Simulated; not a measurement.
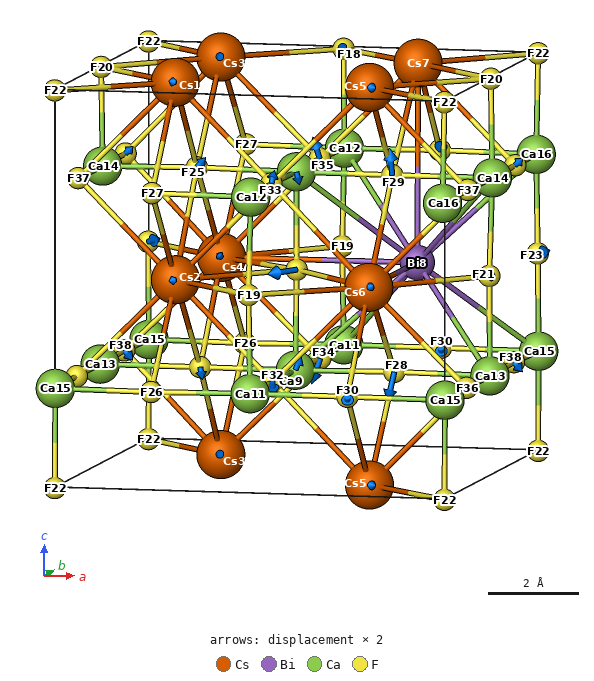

A relaxation of a defect cell of composition Cs₇BiCa₈F₂₃. The starting structure is drawn; blue arrows show the displacements, 2 times their true length.

The picture is a ball-and-stick view of the cell of the calculation (origin shifted), seen slightly off an axis.

The calculation used DFT, PBEsol, PAW, plane waves.

Input file:
```yaml
crystal:
  lattice:
    - [8.988828, 0.000000, 0.000000]
    - [0.000000, 8.988828, 0.000000]
    - [0.000000, 0.000000, 8.988828]
  atoms:
    - { symbol: Cs, position: [0.999252, 0.001105, 0.997723] }
    - { symbol: Cs, position: [0.999999, 0.000919, 0.501171] }
    - { symbol: Cs, position: [0.996700, 0.499281, 0.999907] }
    - { symbol: Cs, position: [0.998191, 0.500200, 0.495877] }
    - { symbol: Cs, position: [0.498347, 0.999664, 0.999788] }
    - { symbol: Cs, position: [0.497054, 0.996901, 0.497151] }
    - { symbol: Cs, position: [0.501619, 0.504969, 0.998615] }
    - { symbol: Bi, position: [0.500624, 0.500678, 0.497795], spin: 0.333 }
    - { symbol: Ca, position: [0.247541, 0.251826, 0.250106], spin: 0.333 }
    - { symbol: Ca, position: [0.249541, 0.254129, 0.748808], spin: 0.333 }
    - { symbol: Ca, position: [0.251217, 0.753428, 0.252493] }
    - { symbol: Ca, position: [0.253920, 0.748742, 0.747458] }
    - { symbol: Ca, position: [0.746756, 0.251485, 0.250715] }
    - { symbol: Ca, position: [0.753887, 0.248227, 0.749405] }
    - { symbol: Ca, position: [0.751600, 0.751958, 0.251185] }
    - { symbol: Ca, position: [0.745987, 0.749187, 0.746592] }
    - { symbol: F, position: [0.250984, 0.251226, 0.503188] }
    - { symbol: F, position: [0.252541, 0.745461, 0.997892] }
    - { symbol: F, position: [0.247954, 0.749207, 0.500933] }
    - { symbol: F, position: [0.749310, 0.250358, 0.998272] }
    - { symbol: F, position: [0.745457, 0.250514, 0.502047] }
    - { symbol: F, position: [0.750310, 0.751640, 0.000569] }
    - { symbol: F, position: [0.750609, 0.746411, 0.497665] }
    - { symbol: F, position: [0.002632, 0.254907, 0.250241] }
    - { symbol: F, position: [0.995634, 0.248087, 0.753371] }
    - { symbol: F, position: [0.997718, 0.750251, 0.249515] }
    - { symbol: F, position: [0.000488, 0.748296, 0.749968] }
    - { symbol: F, position: [0.501844, 0.250368, 0.253651] }
    - { symbol: F, position: [0.496743, 0.248877, 0.748413] }
    - { symbol: F, position: [0.501933, 0.747977, 0.252790] }
    - { symbol: F, position: [0.500082, 0.744366, 0.750364] }
    - { symbol: F, position: [0.250218, 0.997085, 0.252514] }
    - { symbol: F, position: [0.246687, 0.999859, 0.750558] }
    - { symbol: F, position: [0.252031, 0.499709, 0.249830] }
    - { symbol: F, position: [0.249529, 0.502893, 0.751732] }
    - { symbol: F, position: [0.748188, 0.995840, 0.252068] }
    - { symbol: F, position: [0.750706, 0.999209, 0.749643] }
    - { symbol: F, position: [0.748223, 0.502907, 0.254207] }
    - { symbol: F, position: [0.752132, 0.500406, 0.749838] }
  symmetry: { detect: false }
kpoints:
  mp_grid: { grid: [1, 1, 1], shift: [0.25, 0.25, 0.25] }
hamiltonian:
  xc: pbesol
magnetization:
  spin_polarized: true
  initial_magnetization: 1
  spin_locking: { lock_magnetization: hard }
scf:
  occupations: { method: fermi_dirac, width: 0.01 }
relax:
  f_tol: 0.03
  max_steps: 80
  escape_saddle: false
  adjacent_minimum: "off"
output:
  forces: true
  eigenvalues: true
  populations: true
```

Run as
```bash
dft run in.yaml --threads 8 --pin off --max-ram 118750MiB --runs-dir r --events-out ev --progress --plain --backend cuda --devices 0, --max-vram 170GiB
```

Describe the change and its energy.

Answer. The atom that moves furthest is F17 (0.40 Å along [−1 −1 0]). Largest moves by element: F 0.40 Å, Ca 0.18 Å, Cs 0.11 Å, Bi 0.06 Å. The cell doesn't change. Among the contacts that change: Cs2–F17 3.186 → 2.880 Å, Cs2–F23 3.203 → 2.916 Å, Cs5–F28 3.207 → 2.964 Å, Cs3–F34 3.212 → 2.973 Å. Bond angles that change, for instance: Ca9–F17–Ca10 178.6° → 156.0°, F17–Ca9–F28 88.4° → 109.9°, F17–Ca9–F34 90.2° → 110.3°. Over 7 geometry steps the energy falls by 1.506 eV per cell of the calculation. The largest force component goes from 1 to 0.016 eV/Å. Cost: 7.3 s on 1 × NVIDIA GB200 with 8 threads of Arm Neoverse-V2, peak memory 1.8 GiB.
